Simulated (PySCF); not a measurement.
**PH2O3 (charge −1): single-point calculation**

The run: single-point calculation of PH2O3, charge −1. Method and program: DF-CCSD(T)/cc-pV(D+d)Z, RHF, sfX2C (PySCF 2.14.0).

The geometry was optimised with X3LYP/SBKJC.

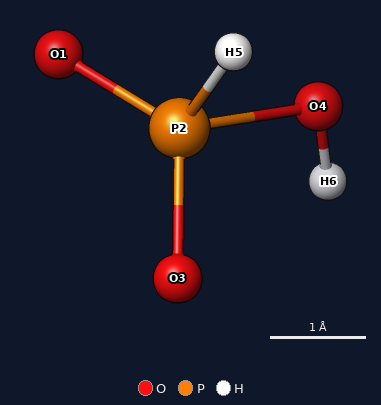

Figure 1. The structure (ball-and-stick view, seen at a tilt; atoms are numbered from 1 in the order of the input).

Input (job.py):
```python
from pyscf import gto, scf, cc

mol = gto.M(
    atom='''
O      0.642128    -1.400858     1.060544
P      0.281888    -0.411323    -0.171536
O     -0.700847    -0.833564    -1.399775
O     -0.378853     1.159634     0.466859
H      1.512796     0.217796    -0.669053
H     -1.365863     1.132137     0.432985
''',
    spin=0,
    verbose=3,
    max_memory=1860,
    charge=-1,
    basis='cc-pv(d+d)z',
)

mf = scf.RHF(mol)
mf = mf.x2c()
mf = mf.density_fit(auxbasis='cc-pvtz-jkfit')
mf.kernel()

mycc = cc.CCSD(mf, frozen=8).density_fit()
mycc.kernel()
e_t = mycc.ccsd_t()
energy = mycc.e_tot + e_t
print('E = %.10f Eh' % energy)
mf.analyze()
```

Hardware: 1 thread of AMD EPYC (Zen 3), 189 GiB of memory available, shared host.

Launch command:
```bash
OMP_NUM_THREADS=1 python job.py
```

The program's output:
```
converged SCF energy = -567.422773109174

WARN: Even tempered Gaussians are generated as DF auxbasis for  H O P

E(RCCSD) = -568.137813573459  E_corr = -0.7150404642848427
RCCSD(T) correction = -0.0217840824847068
E = -568.1595976559 Eh
**** MO energy ****
MO #1   energy= -80.1320154379661  occ= 2
MO #2   energy= -20.3985869744215  occ= 2
MO #3   energy= -20.3197836712262  occ= 2
MO #4   energy= -20.3191938050491  occ= 2
MO #5   energy= -7.43741174511491  occ= 2
MO #6   energy= -5.30480271486553  occ= 2
MO #7   energy= -5.30329534855897  occ= 2
MO #8   energy= -5.30234561016749  occ= 2
MO #9   energy= -1.13373878350099  occ= 2
MO #10  energy= -1.04680811812894  occ= 2
MO #11  energy= -1.01006953236334  occ= 2
MO #12  energy= -0.583205186042663 occ= 2
MO #13  energy= -0.441750467598271 occ= 2
MO #14  energy= -0.394341183940042 occ= 2
MO #15  energy= -0.355315711365763 occ= 2
MO #16  energy= -0.329703168068457 occ= 2
MO #17  energy= -0.290951375131774 occ= 2
MO #18  energy= -0.236637251026742 occ= 2
MO #19  energy= -0.220541551822794 occ= 2
MO #20  energy= -0.218847827165394 occ= 2
MO #21  energy= -0.204929236065905 occ= 2
MO #22  energy= 0.355728183566977  occ= 0
MO #23  energy= 0.38045285377987   occ= 0
MO #24  energy= 0.439972290245387  occ= 0
MO #25  energy= 0.469231409492457  occ= 0
MO #26  energy= 0.486664929028577  occ= 0
MO #27  energy= 0.736606749126723  occ= 0
MO #28  energy= 0.804080922938369  occ= 0
MO #29  energy= 0.807048108734331  occ= 0
MO #30  energy= 0.836289764443762  occ= 0
MO #31  energy= 0.863784111611193  occ= 0
MO #32  energy= 0.909004294041365  occ= 0
MO #33  energy= 0.919313888312724  occ= 0
MO #34  energy= 1.01824234062852   occ= 0
MO #35  energy= 1.15159157275966   occ= 0
MO #36  energy= 1.16575099681075   occ= 0
MO #37  energy= 1.22818790536627   occ= 0
MO #38  energy= 1.43376837138137   occ= 0
MO #39  energy= 1.44944512689274   occ= 0
MO #40  energy= 1.51731251514868   occ= 0
MO #41  energy= 1.540104214572     occ= 0
MO #42  energy= 1.55246805175135   occ= 0
MO #43  energy= 1.56580787792656   occ= 0
MO #44  energy= 1.60251898902575   occ= 0
MO #45  energy= 1.61826349643058   occ= 0
MO #46  energy= 1.68192883523692   occ= 0
MO #47  energy= 1.75969390129778   occ= 0
MO #48  energy= 1.82408487692725   occ= 0
MO #49  energy= 1.83136802525983   occ= 0
MO #50  energy= 1.88223543167323   occ= 0
MO #51  energy= 2.2776537075477    occ= 0
MO #52  energy= 2.36412484311047   occ= 0
MO #53  energy= 2.38883854506104   occ= 0
MO #54  energy= 2.48613879508134   occ= 0
MO #55  energy= 2.57699655345739   occ= 0
MO #56  energy= 3.15686120947481   occ= 0
MO #57  energy= 3.2265465760467    occ= 0
MO #58  energy= 3.22792378319748   occ= 0
MO #59  energy= 3.23000212197237   occ= 0
MO #60  energy= 3.23861719013501   occ= 0
MO #61  energy= 3.2778055730029    occ= 0
MO #62  energy= 3.29897543935343   occ= 0
MO #63  energy= 3.33908490115704   occ= 0
MO #64  energy= 3.3754833598868    occ= 0
MO #65  energy= 3.40120078801065   occ= 0
MO #66  energy= 3.45771382117027   occ= 0
MO #67  energy= 3.47623231543618   occ= 0
MO #68  energy= 3.7219840957124    occ= 0
MO #69  energy= 3.78173746829374   occ= 0
MO #70  energy= 4.19781385766839   occ= 0
MO #71  energy= 4.52135814045549   occ= 0
MO #72  energy= 4.59496206968066   occ= 0
MO #73  energy= 4.65294239128382   occ= 0
MO #74  energy= 4.66174547069337   occ= 0
MO #75  energy= 4.75212438804865   occ= 0
 ** Mulliken atomic charges  **
charge of    0O =     -0.93793
charge of    1P =      1.49579
charge of    2O =     -0.94973
charge of    3O =     -0.76989
charge of    4H =     -0.13417
charge of    5H =      0.29594
Dipole moment(X, Y, Z, Debye): -0.21920,  4.14463,  0.04490
```

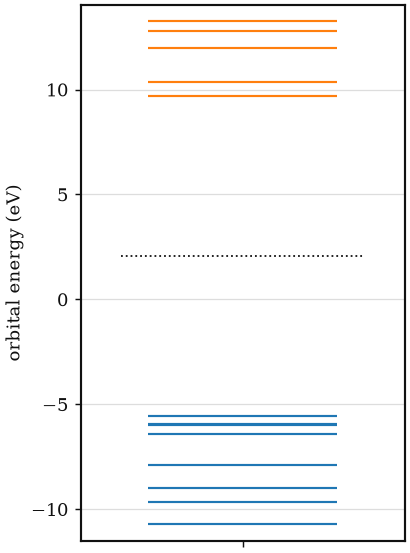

Figure 2. Orbital energies near the frontier (SCF reference); the dotted line parts filled from empty levels, and levels within 0.02 eV of each other stand side by side. Highest filled −5.58 eV, lowest empty 9.68 eV, 15.26 eV apart.

Results in brief:

```csv
quantity,value
outcome,converged
total energy,−568.159598 hartree
SCF energy,−567.422773 hartree
correlation energy,−0.736825 hartree
(T) correction,−0.021784 hartree
basis functions,75
T1 diagnostic,0.020
HOMO of the SCF reference,−5.58 eV
LUMO of the SCF reference,9.68 eV
wall time,64 s
peak memory,0.3 GiB
```

The record of the run, not the program, notes: dipole of an ion depends on the origin; large T1 diagnostic.
